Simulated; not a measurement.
# Calculations on SnH₅Br

**1. Relaxation**

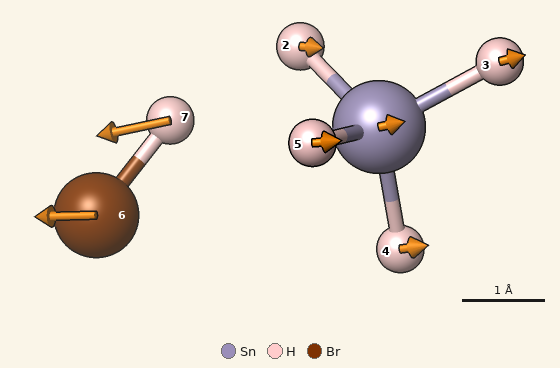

A relaxation of SnH$_{5}$Br. The starting structure is drawn; orange arrows show the displacements, 3 times their true length. The two geometries are superimposed by the best rigid fit.

The picture is a ball-and-stick view, seen at a tilt.

The run was meant to prepare an end point of a later path (reaction) calculation, from a guessed geometry; whether the relaxed structure still is that end point isn't judged here.

Method: RKS PBE0-D4/def2-SVP. Set-up: no spin polarisation; force threshold 0.03 eV/Å; at most 50 steps.

Describe the change and its energy.

Answer. The largest move after the best rigid fit is that of an H atom, 0.33 Å. Largest moves by element: H 0.33 Å, Br 0.28 Å, Sn 0.12 Å. Some distances before and after: Br–H 1.501 → 1.424 Å, H–Sn 1.735 → 1.717 Å. Over 5 geometry steps the energy falls by 0.085 eV. The largest force component goes from 1.4 to 0.017 eV/Å.

**2. Relaxation**

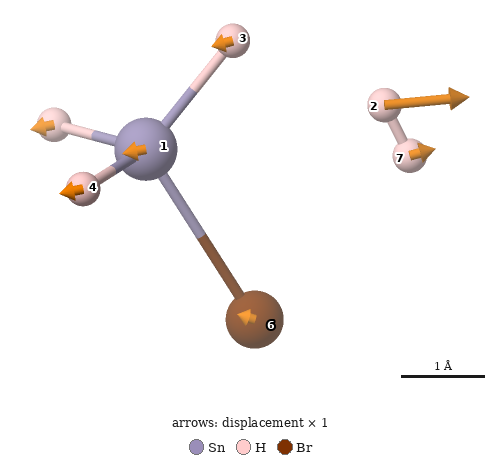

A relaxation of SnH5Br. The starting structure is drawn; orange arrows show the displacements, at their true length. The two geometries are superimposed by the best rigid fit.

The picture is a ball-and-stick view, seen at a tilt.

The run was meant to prepare an end point of a later path (reaction) calculation, from a guessed geometry; whether the relaxed structure still is that end point isn't judged here.

Computed with RKS PBE0-D4/def2-SVP. Set-up: no spin polarisation; force threshold 0.03 eV/Å; at most 50 steps.

> Atoms of which element are displaced furthest, and by how much?

Hydrogen: up to 1.05 Å, against 0.30 Å for tin.

> What did the optimiser do to the structure, and how much energy did it gain?

The energy falls by 21.9 kJ/mol in 10 accepted moves (12 points after the start). The largest force component goes from 1.6 to 0.0045 eV/Å. The line search rejected the trial steps at points 8, 11 of the run, counted from 0. The forces were under the threshold at step 7 (counted from 0), but the run went on from there. The largest move after the best rigid fit is that of an H atom, 1.05 Å. Largest moves by element: H 1.05 Å, Sn 0.30 Å, Br 0.23 Å. Some distances before and after: Br–Sn 2.567 → 2.504 Å, H–H 0.718 → 0.762 Å, H–Sn 1.702 → 1.706 Å. Bond angles that change, for instance: H–Sn–Br 110.2° → 106.2°. The run took 48 s on 1 thread of Arm Neoverse V1, on a shared host, peak memory 0.18 GiB.

**3. Path**

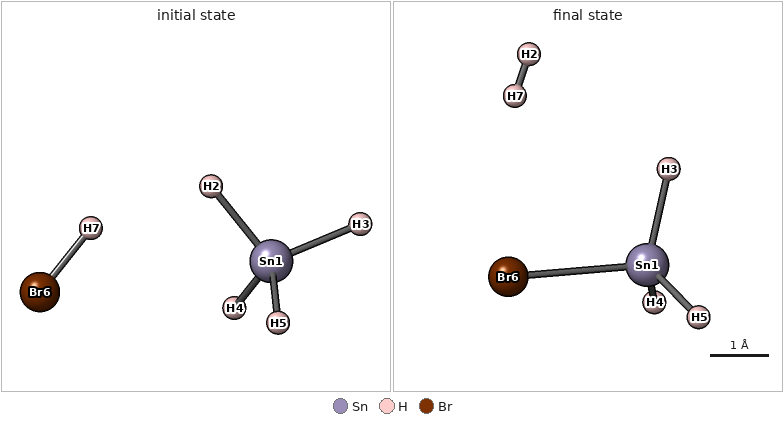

The two relaxed end points of a path for SnH5Br, made up at the start of SnH₄ and HBr. Style: ball-and-stick. Shown at a tilt.

These are results of an electronic-structure code, RKS PBE0-D4/def2-SVP, not measurements.

Set-up: 7 movable images; climbing image; force threshold 0.05 eV/Å; iteration limit 60.

Start:
```xyz
7

Sn    0.3113    0.0000   -0.1569
H     0.1853    0.0000    1.5557
H     1.9698    0.0000   -0.5771
H    -0.4482    1.4030   -0.7670
H    -0.4482   -1.4030   -0.7670
Br   -3.3487    0.0000    1.8759
H    -1.9731    0.0000    2.2446
```

End:
```xyz
7

Sn   -0.4694    0.0000   -0.7531
H     0.0611    0.0000    3.5029
H     0.8359    0.0000    0.3460
H    -0.5263    1.4184   -1.7014
H    -0.5263   -1.4184   -1.7014
Br   -2.5537    0.0000    0.6352
H    -0.5730    0.0000    3.0800
```

What barrier does the band find between them, and by what path?

The highest point, image 3, lies 110.3 kJ/mol above the start and 181.4 kJ/mol above the end; the end is at −71.1 kJ/mol relative to the start. Breaking: Br6–H7 (1.42 → 1.85 at the top → 3.15 Å), Sn1–H2 (1.72 → 1.99 at the top → 4.29 Å). Forming: H2–H7 (2.27 → 0.92 at the top → 0.76 Å), Sn1–Br6 (4.19 → 2.97 at the top → 2.50 Å). The band converged in 10 iterations. The largest component of the band force went from 5.3 to 0.019 eV/Å. The climbing image converged on the top of the path. Its vibrational analysis gives one imaginary mode (934i cm⁻¹), as a transition state must have.

Energies of the converged images:

| image | path (Å) | E (kJ/mol) |
| --- | --- | --- |
| 0 | 0.00 | 0.0 |
| 1 | 0.59 | 4.2 |
| 2 | 1.18 | 39.9 |
| 3 | 1.77 | 110.3 |
| 4 | 2.36 | 45.7 |
| 5 | 2.95 | -20.5 |
| 6 | 3.54 | -56.4 |
| 7 | 4.14 | -69.1 |
| 8 | 4.73 | -71.1 |

The geometry at the top of the path:

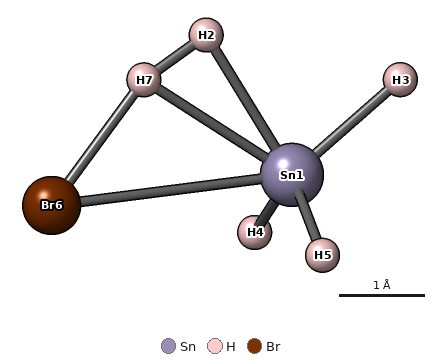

Limits of the set-up: the start holds two separate molecules, 2.3 Å apart at their closest, whose relative position is a soft coordinate.

Cost: 4.6 min on 1 thread of Arm Neoverse V1 (shared host), peak memory 0.21 GiB.
